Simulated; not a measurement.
## What other settings do to the phonons of TiC(001) slab, 2 layers

Which inputs matter for the phonons of TiC(001) slab, 2 layers, and which break the run?

Program: an electronic-structure code. Level of theory: DFT PBE, scalar-relativistic, plane waves, PAW; PAW set soft_1. Results are calculated unless marked as measured.

## (1) The structure

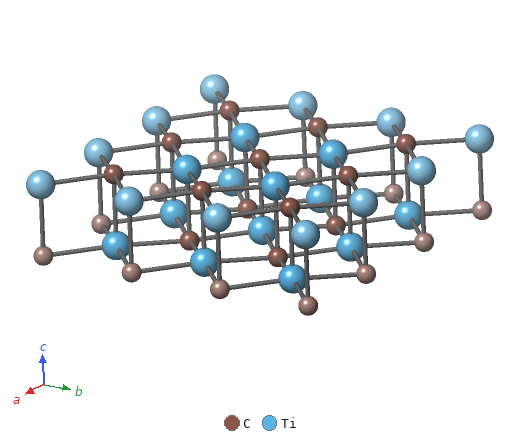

The starting structure, seen from a free direction (carbon brown, titanium blue). 2×2×1 cells are drawn. Some periodic images of atoms are drawn too.

The cell holds 4 atoms: 2 C and 2 Ti. Cell: a = 2.993 Å, b = 2.993 Å, c = 28.130 Å, α = 90.0°, β = 90.0°, γ = 90.0°. It derives from TiC. Vacuum lies along c.

As a file:

```cif
data_structure
_symmetry_space_group_name_H-M 'P 1'
_symmetry_Int_Tables_number 1
_cell_length_a 2.9927
_cell_length_b 2.9927
_cell_length_c 28.1300
_cell_angle_alpha 90.000
_cell_angle_beta 90.000
_cell_angle_gamma 90.000
_cell_volume 251.95
loop_
_atom_site_label
_atom_site_type_symbol
_atom_site_fract_x
_atom_site_fract_y
_atom_site_fract_z
_atom_site_occupancy
C1 C 0.50000 0.50000 0.22995 1
C2 C 0.00000 0.00000 0.30915 1
Ti3 Ti 0.00000 0.00000 0.23286 1
Ti4 Ti 0.50000 0.50000 0.30625 1
```

## (2) Zone-centre response

The cell comes from relaxations at this level that are not shown. The zone centre comes first: it holds the modes that light can see, as far as symmetry allows. No field response is asked, since the mesh shows no gap.

File input.yaml:

```yaml
crystal:
  lattice:
    - [2.1161931742, 2.1161931742, 0.0]
    - [-2.1161931742, 2.1161931742, 0.0]
    - [0.0, 0.0, 28.12997146]
  atoms:
    - { symbol: C, position: [0.5, 0.5, 0.2299532549] }
    - { symbol: C, position: [0.0, 0.0, 0.3091514513] }
    - { symbol: Ti, position: [0.0, 0.0, 0.23285639] }
    - { symbol: Ti, position: [0.5, 0.5, 0.3062483162] }
  periodic: [true, true, false]
kpoints:
  mp_grid: { grid: [16, 16, 1] }
hamiltonian:
  xc: pbe
  pseudopotentials: { kind: paw, paw: { folder: soft_1 } }
scf:
  occupations: { method: methfessel_paxton, width: 0.2 }
output:
  eigenvalues: true
phonons:
  method: dfpt
```

On the command line:

```console
$ dft run input.yaml --threads 4 --pin off --max-ram 16384MiB --backend cpu --events-out ev --progress --plain --runs-dir out
```

Numbers of over 12 decimals in the logs are rounded to 6 here.

The log of the run:

```text
Warning: crystal.symmetry: narrowed to the stabiliser of the run's FFT grids — unitary ops 16 → 8. A phonons.method: dfpt run fills in the rows of the dynamical matrix that it does not solve by its symmetry operations, which is exact only for operations that map its FFT grids onto themselves: filled in by any other, the frequencies could depend on the order in which like atoms are typed, or, by more than the grids' own error, on where the crystal sits among the grids' points. Excluded: 8 operations. The run can therefore solve more perturbations, solve them on more k-points, or both, and cost more. [rest of the remark cut]
Engine: dft, aarch64-unknown-linux-gnu
Pseudopotentials: kind: paw
Pseudopotential: C, paw, valence charge 4, recommended cutoff 420 eV (normal), soft_1/C.paw
Pseudopotential: Ti, paw, valence charge 12, recommended cutoff 420 eV (normal), soft_1/Ti.paw
Functional definition: PBE
  parameter kappa = 0.804
  parameter beta = 0.066725
  exchange = pbe_x(kappa = kappa, mu = beta*pi^2/3)
  correlation = pbe_c(beta = beta)
Crystal: 4 atoms, lattice volume = 251.947 Å³
Basis set: ecut = 420 eV, 4775 PW (Γ), exchange–correlation on 48×48×384 points (8 copies of the dense FFT grid, shifted against one another)
Bands: 20, of which v1, the nominal top of the filled ones, is band 16 counted from 1 (15 counted from 0)
Symmetry: 16 space group operations
k-points: 73 of 256 (irreducible under 2 space group operations, time reversal used)
Non-local potential: C, projectors of the file, l = 0: 2, l = 1: 2, l = 2: 1
Non-local potential: Ti, projectors of the file, l = 0: 3, l = 1: 2, l = 2: 3, l = 3: 1
PAW form: soft (Blöchl's): semilocal exchange-correlation on the pseudo side does not see the compensation charge
PAW one-centre angular grid: C, 110 points (default); XC on 64 Gauss nodes
PAW one-centre angular grid: Ti, 590 points (default); XC on 64 Gauss nodes
Initial density: superposition of atomic densities (neutral atoms: chi_scale 0, normalization atom)
Initial wavefunctions: pseudopotential atomic-orbital guess
Functional: x = pbe(κ = 0.804, μ = 0.219515), c = pbe(β = 0.066725)
SCF iter   1: F=—  HF=-5509.387080 eV  |F-HF|=—  |Δ(HF+E_count)|=         —  Δρ=8.46e-2  dr2=2.83e1  ethr=3.10e-3  ⟨swp⟩=8.9  Hψ=10868  notcnv=0
preconditioner: auto → LDOS  [insulator: Δε(μ)=0.232 eV  Ē_g=8.218 eV  σ=0.200 eV  W_gap=0.61  n_scr=16 (ndim 8)  ℏωp=9.4 eV  f_vac=0.742  D(μ)=0.08/eV (n_scr^D=2)  ε∞_Penn≈2.3  β→1.0]
SCF iter   2: F=—  HF=-5549.573153 eV  |F-HF|=—  |Δ(HF+E_count)|=    4.02e1  S|Δr|=    0.00e0  Δρ=2.75e-1  dr2=2.43e2  ethr=3.10e-3  ⟨swp⟩=7.9  Hψ=16074  notcnv=0  recentre
automatic band count: the SCF goes on with 24 bands, as 20 were too few: they end inside the smearing window of the response
SCF iter   3: F=—  HF=-5503.073392 eV  |F-HF|=—  |Δ(HF+E_count)|=    4.65e1  S|Δr|=    0.00e0  Δρ=1.86e-2  dr2=1.55e0  ethr=3.10e-3  ⟨swp⟩=7.7  Hψ=10044  notcnv=0  defer=82
SCF iter   4: F=—  HF=-5502.608681 eV  |F-HF|=—  |Δ(HF+E_count)|=   4.65e-1  S|Δr|=    0.00e0  Δρ=9.46e-3  dr2=2.37e-1  ethr=3.10e-3  ⟨swp⟩=4.3  Hψ=4332  notcnv=0  defer=130
SCF iter   5: F=—  HF=-5502.572171 eV  |F-HF|=—  |Δ(HF+E_count)|=   3.65e-2  S|Δr|=    0.00e0  Δρ=4.14e-3  dr2=4.45e-2  ethr=7.42e-4  ⟨swp⟩=3.5  Hψ=4365  notcnv=0  defer=120
SCF iter   6: F=—  HF=-5502.561994 eV  |F-HF|=—  |Δ(HF+E_count)|=   1.02e-2  S|Δr|=    0.00e0  Δρ=1.46e-3  dr2=4.30e-3  ethr=1.39e-4  ⟨swp⟩=3.5  Hψ=3316  notcnv=0  defer=120
SCF iter   7: F=—  HF=-5502.561298 eV  |F-HF|=—  |Δ(HF+E_count)|=   6.96e-4  S|Δr|=    0.00e0  Δρ=1.71e-4  dr2=9.95e-5  ethr=1.34e-5  ⟨swp⟩=3.2  Hψ=3284  notcnv=0  defer=120
SCF iter   8: F=—  HF=-5502.561300 eV  |F-HF|=—  |Δ(HF+E_count)|=   1.91e-6  S|Δr|=    0.00e0  Δρ=4.70e-5  dr2=9.28e-6  ethr=3.11e-7  ⟨swp⟩=3.9  Hψ=3672  notcnv=0  defer=120
SCF iter   9: F=—  HF=-5502.561298 eV  |F-HF|=—  |Δ(HF+E_count)|=   1.77e-6  S|Δr|=    0.00e0  Δρ=1.81e-5  dr2=6.58e-7  ethr=2.90e-8  ⟨swp⟩=3.2  Hψ=3082  notcnv=0  defer=120
SCF iter  10: F=—  HF=-5502.561392 eV  |F-HF|=—  |Δ(HF+E_count)|=   9.40e-5  S|Δr|=    0.00e0  Δρ=2.33e-6  dr2=1.10e-8  ethr=2.06e-9  ⟨swp⟩=3.0  Hψ=3442  notcnv=0  defer=120
SCF iter  11: F=—  HF=-5502.561392 eV  |F-HF|=—  |Δ(HF+E_count)|=   4.97e-9  S|Δr|=    0.00e0  Δρ=5.66e-7  dr2=9.98e-10  ethr=3.44e-11  ⟨swp⟩=4.2  Hψ=4115  notcnv=0  defer=120
SCF iter  12: F=—  HF=-5502.561392 eV  |F-HF|=—  |Δ(HF+E_count)|=  3.27e-10  S|Δr|=    0.00e0  Δρ=1.15e-7  dr2=3.46e-11  ethr=3.12e-12  ⟨swp⟩=3.1  Hψ=2933  notcnv=0  defer=120
SCF iter  13: F=-5502.561392 eV  HF=-5502.561392 eV  |F-HF|=8.19e-12  |Δ(HF+E_count)|=  1.25e-10  S|Δr|=    0.00e0  Δρ=2.36e-8  dr2=8.24e-13  ethr=1.00e-12  ⟨swp⟩=24.8  Hψ=17410  notcnv=0
SCF 1 converged in 13 iterations: F = -5502.561392 eV  dr2 = 8.24e-13
  greatest PAW one-centre occupation: 0.999 electrons in one spin orbital (limit 2), on the Ti atom at site 3 (counted from 0), in its partial waves of l = 0
DFPT response loops at Γ: preconditioner auto → none (partly filled bands, converged f_vac=0.774); β = 0.50; Broyden in place of MSR1
SCF converged after 13 iterations
Stability not checked: this state was not tested for a lower state beside it, because cold or Methfessel-Paxton smearing, or corrected tetrahedra, fill the levels in a way that the test cannot read (fill_not_monotonic; see scf.lower_state_search)
Free energy (F): -5502.561392 eV
Harris-Foulkes:  -5502.561392 eV  (|F-HF|=8.19e-12)
Internal energy: -5502.559544 eV  (E = F + TS)
E sigma→0 (E₀):  -5502.560930 eV
Entropy (-TS):   -0.001848 eV (-0.462 meV/atom)
Fermi energy:    -3.846886 eV
--- Per-component energies (eV) ---
  E_band       = -809.995489
  E_kinetic    = 730.576227
  E_local      = -60970.605925  (includes V_loc(G=0)·N_el)
  E_nonlocal   = 167.114590
  E_hartree    = 30015.320240
  E_xc         = -327.268514
  E_vxc        = -408.081773  (∫ρ·V_xc dr)
  E_paw        = -2282.130025  (= ΣΔE_a)
  E_vpaw       = -359.639013  (= ΣTr[D̂ρ^β])
  E_aug_tail   = -0.000133  (compensation charges beyond the density's cutoff)
  E_ewald      = 27164.433996
  E_smearing   = -0.001848  (= −TS)
  E_closure    = 0.000000  (closes the sum)
  Σ components = -5502.561392   (vs F -5502.561392, Δ=0.00e0)
--- Band table (eV; the first three rows and the last of 73) ---
  k-point 0: bands = [... 12 lower, -5.0563, -3.7062, -3.5119, -3.5119, -3.0162, -2.8339, -2.8339, -1.8368 (-1.8368°), ... 4 higher]
  k-point 1: bands = [... 12 lower, -5.2130, -3.9632, -3.7319, -3.3833, -3.2826, -3.0495, -2.5875, -2.0258, ... 4 higher]
  k-point 2: bands = [... 12 lower, -5.5428, -4.5358, -4.2515, -4.0035, -3.0739, -2.9484, -2.2131, -2.1237, ... 4 higher]
  k-point 72: bands = [... 12 lower, -5.2401, -5.2401, -4.4636, -4.4636, -4.0541, -4.0541, -0.6459, -0.6459, ... 4 higher]
  ° read free of the cell's end (the report's vacuum.weakly_bound_levels)
--- Phonons (Γ-DFPT): 8 representative perturbations + reference, on 73 of 256 k-points (Σ response iterations 40) ---
  ASR residual: 4.003e-5 → 0.000e0 eV/Å²; symmetrization residual: 9.037e-6 eV/Å²
  The last average, over the group as it would stand without the narrowing to the FFT grids, took up to 4.941e-7 eV/Å² of the zone centre's force constants
  ASR residual per site (eV/Å²): 8.05e-6 7.42e-6 3.93e-5 4.00e-5
  Γ frequencies (cm⁻¹): 0.00 0.00 0.00 220.10 220.10 317.36 461.44 461.44 478.83 478.83 479.46 570.57
  non-analytic LO–TO correction: not included (Born effective charges unavailable; polar crystals: no LO–TO splitting at Γ)
```

Wall time 93 s (4 threads of Arm Neoverse V2, shared host); peak memory 1.7 GiB.

This step gave:

| Item | Value |
| --- | --- |
| gap on the k-mesh | 0 eV |
| sum-rule residual before enforcement | 4.00e-5 eV/Å² |
| point group | 4/mmm |
| area per atom | 2.239 Å² |
| highest optical mode at the zone centre (no LO-TO term) | 570.6 cm⁻¹ |
| lowest optical zone-centre mode | 220.1 cm⁻¹ |

Patterns of degenerate modes are one choice out of their space. The modes at Γ (shares of kinetic energy by element, %):

| mode | frequency (cm⁻¹) | symmetry | C % | Ti % |
| --- | --- | --- | --- | --- |
| 1 | 0.0 | acoustic | 20 | 80 |
| 2 | 0.0 | acoustic | 20 | 80 |
| 3 | 0.0 | acoustic | 20 | 80 |
| 4 | 220.1 | Eg | 8 | 92 |
| 5 | 220.1 | Eg | 8 | 92 |
| 6 | 317.4 | A1g | 6 | 94 |
| 7 | 461.4 | Eg | 92 | 8 |
| 8 | 461.4 | Eg | 92 | 8 |
| 9 | 478.8 | Eu | 80 | 20 |
| 10 | 478.8 | Eu | 80 | 20 |
| 11 | 479.5 | A1g | 94 | 6 |
| 12 | 570.6 | A2u | 80 | 20 |

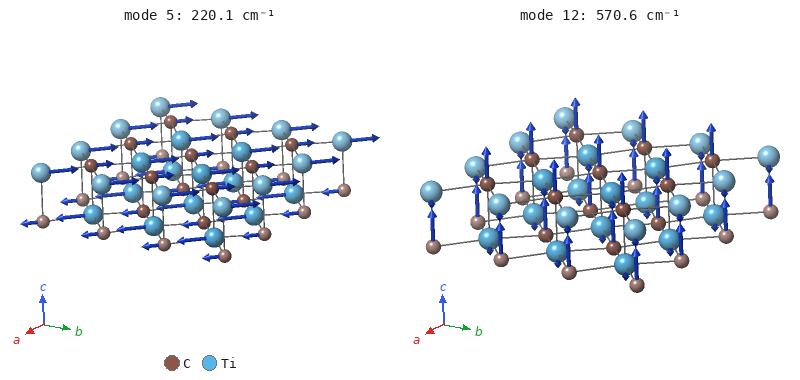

Displacement patterns of modes 5 and 12 at Γ; arrows are exaggerated. 2×2×1 cells are drawn. Some periodic images of atoms are drawn too.

Before it was imposed, the acoustic sum rule was missed by 4.0e-5 eV/Å². Small misses are needed for a sound result but don't prove that mesh and cutoff are converged. The lowest optical mode is real, 220 cm⁻¹.

## (3) Response at finite wavevector

Stability and thermal properties need the whole zone. Linear response on a 4×4×1 q mesh gives force constants as far as a supercell of that size would.

Edit input.yaml of step 2 so:

```diff
@@ -22 +22,6 @@
   method: dfpt
+  qmesh: [4, 4, 1]
+  temperatures: { t_max: 1000, t_step: 50 }
+  qpath:
+    path: [[0.0, 0.0, 0.0], [0.0, 0.5, 0.0], [0.5, 0.5, 0.0], [0.0, 0.0, 0.0]]
+    npoints: 10
```

The log of the run:

```text
[...]
Crystal: 4 atoms, lattice volume = 251.947 Å³
Basis set: ecut = 420 eV, 4775 PW (Γ), exchange–correlation on 48×48×384 points (8 copies of the dense FFT grid, shifted against one another)
Bands: 20, of which v1, the nominal top of the filled ones, is band 16 counted from 1 (15 counted from 0)
Symmetry: 16 space group operations
k-points: 45 of 256 (irreducible under 8 space group operations)
[...]
SCF iter   1: F=—  HF=-5509.387166 eV  |F-HF|=—  |Δ(HF+E_count)|=         —  Δρ=8.46e-2  dr2=2.83e1  ethr=3.10e-3  ⟨swp⟩=9.1  Hψ=6741  notcnv=0
[...]
SCF iter  13: F=-5502.561392 eV  HF=-5502.561392 eV  |F-HF|=3.64e-12  |Δ(HF+E_count)|=  1.24e-10  S|Δr|=    0.00e0  Δρ=1.98e-8  dr2=4.73e-13  ethr=1.00e-12  ⟨swp⟩=24.8  Hψ=10527  notcnv=0
SCF 1 converged in 13 iterations: F = -5502.561392 eV  dr2 = 4.73e-13
[...]
phonons: the bands overlap, so this run is a metal and interpolates without the dipole-dipole term. If the crystal is really an insulator or semiconductor, its LO-TO splitting is missing
NSCF: frozen V_eff on 45 k-points
[...]
DFPT response loops at q = (0, 0, 0) (fractional): preconditioner auto → none (partly filled bands, converged f_vac=0.774); β = 0.50; Broyden in place of MSR1
[...]
SCF converged after 13 iterations
[...]
Free energy (F): -5502.561392 eV
[...]
Internal energy: -5502.559544 eV  (E = F + TS)
E sigma→0 (E₀):  -5502.560930 eV
Entropy (-TS):   -0.001848 eV (-0.462 meV/atom)
Fermi energy:    -3.846886 eV
[...]
--- Band table (eV; the first three rows and the last of 45) ---
  k-point 0: bands = [... 12 lower, -5.0564, -3.7062, -3.5119, -3.5119, -3.0162, -2.8339, -2.8339, -1.8368 (-1.8368°), ... 4 higher]
  k-point 1: bands = [... 12 lower, -5.2130, -3.9632, -3.7319, -3.3833, -3.2826, -3.0495, -2.5875, -2.0258, ... 4 higher]
  k-point 2: bands = [... 12 lower, -5.5428, -4.5358, -4.2515, -4.0035, -3.0739, -2.9484, -2.2131, -2.1237, ... 4 higher]
  k-point 44: bands = [... 12 lower, -5.2401, -5.2401, -4.4636, -4.4636, -4.0541, -4.0541, -0.6459, -0.6459, ... 4 higher]
  ° read free of the cell's end (the report's vacuum.weakly_bound_levels)
--- Phonons (Γ-DFPT): 8 representative perturbations + reference (Σ response iterations 40) ---
  ASR residual: 1.456e-5 → 0.000e0 eV/Å²; symmetrization residual: 4.088e-6 eV/Å²
[...]
ASR residual per site (eV/Å²): 8.64e-6 4.95e-6 1.46e-5 1.10e-5
[...]
--- Phonons (arbitrary-q DFPT): 6 irreducible q on the 4×4×1 mesh ---
  q = [0.0000, 0.0000, 0.0000] (star 1, of the zone-centre solve; hermiticity 5.34e-7, symmetrization 5.87e-14, taken by the last average 1.97e-7): -0.00 0.00 0.00 220.10 220.10 317.36 461.44 461.44 478.83 478.83 479.46 570.57
  q = [0.0000, 0.2500, 0.0000] (star 4, 8 solved perturbations in 1600 linear systems a pass and spin channel, the states on 256 of 256 k-point pairs; hermiticity 3.68e-7, symmetrization 6.44e-11, taken by the last average 1.71e-7): 107.38 178.26 260.90 265.53 324.61 355.99 478.50 478.60 520.89 546.29 654.06 661.93
[...]
q = [0.2500, 0.2500, 0.0000] (star 4, 12 solved perturbations on 136 of 256 k-point pairs; hermiticity 1.46e-7, symmetrization 1.01e-10, taken by the last average 1.32e-7): 146.40 235.16 277.53 310.24 334.17 369.83 443.30 457.15 549.98 568.51 677.12 680.59
[...]
sum rule: each row above includes the acoustic sum rule's correction from the zone centre's row sums; it moved no ω² by more than (0.44 cm⁻¹)²
  mesh force constants: q→R imaginary residual 1.57e-18; ASR residual 1.456e-5 → 0.000e0 eV/Å²; symmetrization residual 3.553e-15 eV/Å²
  interpolated dispersion: 31 rows × 12 modes
  density of states and harmonic sums: on the 24×24×1 q-mesh, interpolated from the force constants of a 4×4×1 supercell (no non-analytic term)
  largest difference from the sums on the solved wave vectors: F 4.17e-2 eV, S 5.74e-5 and C_V 1.57e-5 eV/K
  zero-point energy: 0.310445 eV/cell   skipped modes (ω ≤ 0): 3   left out of the sums: 4.34e-4 of the cell's modes: C_V's classical limit lies that fraction below 3 k_B per atom; for a crystal, a wire or a layer, F and S can be off by more, and a phonons.interpolated_qmesh denser along its periods is the remedy for the sampling
```

Wall time 15 min (4 threads); peak memory 3.2 GiB; 61 min of CPU time.

This step gave:

* sum-rule residual before enforcement: 1.46e-5 eV/Å²
* lowest frequency on the path: 0 cm⁻¹
* highest frequency on the path or at a solved wavevector: 728.1 cm⁻¹
* mean frequency: 417.3 cm⁻¹
* lowest mode on the q mesh (acoustic modes at Γ apart): 107.4 cm⁻¹
* zero-point energy per atom: 77.61 meV
* heat capacity at 300 K: 17.80 J/(mol atoms K)
* vibrational entropy at 300 K: 14.31 J/(mol atoms K)

Frequencies (cm⁻¹) solved at each irreducible wavevector; negative means imaginary. Frequencies by wavevector, by row:

| q in reciprocal lattice units | star | mode 1 | mode 2 | mode 3 | mode 4 | mode 10 | mode 11 | mode 12 |
| --- | --- | --- | --- | --- | --- | --- | --- | --- |
| 0 0 0 | 1 | 0 | 0 | 0 | 220.1 | 478.8 | 479.5 | 570.6 |
| 0 0.25 0 | 4 | 107.4 | 178.3 | 260.9 | 265.5 | 546.3 | 654.1 | 661.9 |
| 0 -0.5 0 | 2 | 235.7 | 235.7 | 260.1 | 260.1 | 568.3 | 728.1 | 728.1 |
| 0.25 0.25 0 | 4 | 146.4 | 235.2 | 277.5 | 310.2 | 568.5 | 677.1 | 680.6 |
| 0.25 -0.5 0 | 4 | 240 | 240 | 315.7 | 315.7 | 596 | 665.9 | 665.9 |
| -0.5 -0.5 0 | 1 | 256.8 | 256.8 | 336.7 | 336.7 | 595.2 | 619.5 | 619.5 |

Symmetry leaves 6 wavevectors to solve. The lowest mode among them, the acoustic zeros apart, lies at q = (0, 0.25, 0) and is real, 107 cm⁻¹.

(Continued in part 2 of 2.)

[Logs are printed without paths, hosts, clocks, repeated set-up lines and the standing remarks that a program may print on its own settings, such as how far it seeks lower states.]

[Hosts, paths, dates, database ids (printed as entryN), source tags and the programs' standing remarks are cut or masked in the printed files.]
